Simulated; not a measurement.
# C2H4F3InO (SMILES FC(F)(F)C[O][InH2]): what the fields show

Input

```
crystal:
  periodic: [false, false, false]
  atoms:
    - {symbol: F, position_ang: [0.249067, -0.666329, 2.155169]}
    - {symbol: C, position_ang: [-0.386677, -0.864663, 1.001854]}
    - {symbol: F, position_ang: [-1.385531, -1.722317, 1.225130]}
    - {symbol: F, position_ang: [0.496644, -1.490536, 0.178973]}
    - {symbol: C, position_ang: [-0.880594, 0.421841, 0.368531]}
    - {symbol: O, position_ang: [0.169246, 1.241036, 0.019071]}
    - {symbol: In, position_ang: [1.363274, 0.748772, -1.531984]}
    - {symbol: H, position_ang: [-1.525877, 0.908942, 1.111245]}
    - {symbol: H, position_ang: [-1.519951, 0.116056, -0.475699]}
    - {symbol: H, position_ang: [2.902078, 1.441487, -1.327730]}
    - {symbol: H, position_ang: [0.518312, -0.134269, -2.724571]}
basis:
  gaussian: {orbitals: def2-TZVPP}
hamiltonian: {xc: pbe0, dispersion: d4}
output: {orbitals: {seedname: orbitals}}
```

Run with:

```sh
dft run in.yaml --threads 4 --pin off --events-out ev --progress --plain --max-ram 11315MiB
```

Geometry: PBE0-D4/def2-TZVP; core potentials replace the inner electrons of In.

Level of theory: RKS PBE0-D4/def2-TZVPP.

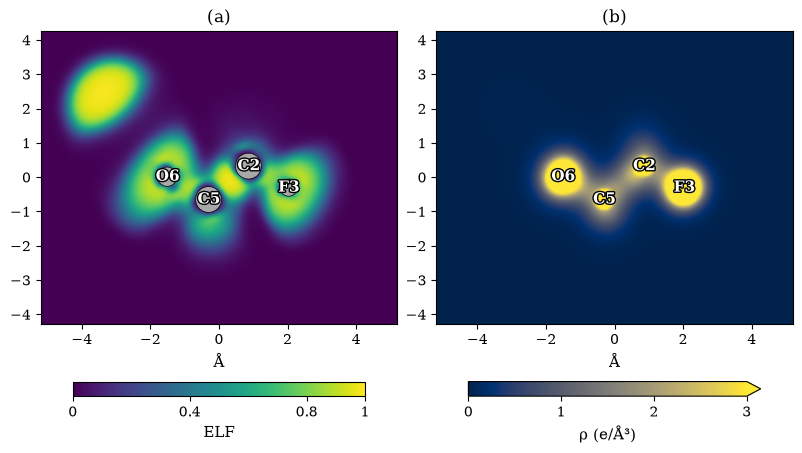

Figure 1. (a) electron localisation function; (b) electron density on the plane of atoms C2, C5 and O6. Grey discs cover the atomic cores in the ELF map.

What does the map show?

- The plane passes through C, F and O nuclei.
- C–F (1.34 Å): ρ is about 2.4 e/Å³ halfway; the ELF peaks at about 0.85 between the atoms: a shared but strongly polarised pair.
- C–O (1.38 Å): ρ at the midpoint is about 2.2 e/Å³, with its minimum of 2 e/Å³ about 0.5 Å from C; the ELF peaks at about 0.85 between the atoms; a shared but strongly polarised pair.
- C–C (1.52 Å): ρ at the midpoint is about 1.8 e/Å³; the ELF peaks at about 1 between the atoms; a shared electron pair.
- The ELF also peaks beside F3 and O6, away from the bonds: lone-pair regions.

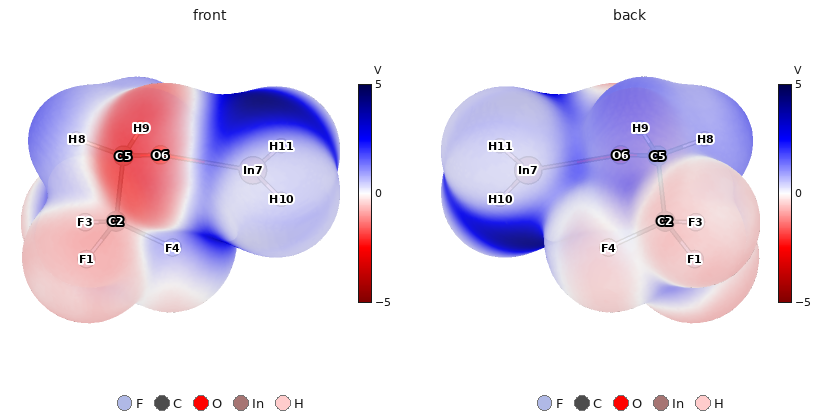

Figure 2. The molecular electrostatic potential painted on the density surface at 0.004 e/bohr³, seen from the front and from behind; red is negative and blue positive.

Where is the surface potential most negative and most positive?

The most negative region (about −1.8 V) lies over O6, the most positive (about +4.2 V) over In7. O6 is a likely acceptor of a hydrogen bond.

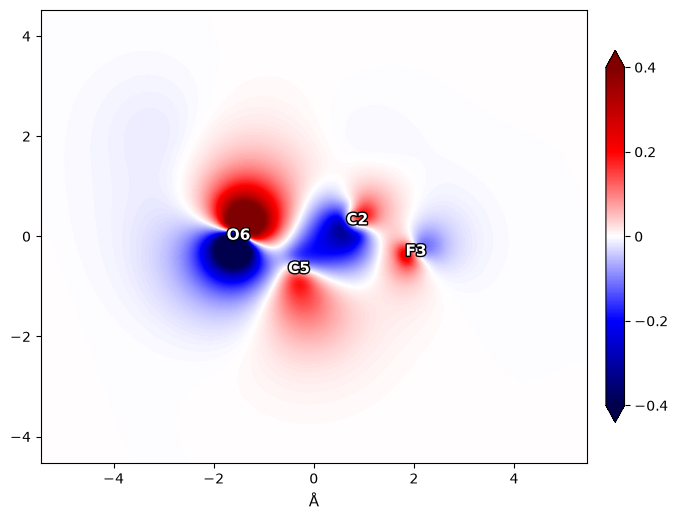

Figure 3. The HOMO on the plane of atoms C2, C5 and O6 (values in Å⁻³ᐟ²; the overall sign is arbitrary).

Where does this orbital lie, and at what energy?

By Hirshfeld shares it lies mainly on O6 (about 60 %), C5 (about 10 %), In7 (about 10 %) and H9 (about 5 %). Its energy is −7.89 eV.

The PBE0-D4/def2-TZVPP single point behind this (11 atoms in its input) needed 6.5 s of wall time on 4 threads of Arm Neoverse V1. The host was shared, and the program was a development build.
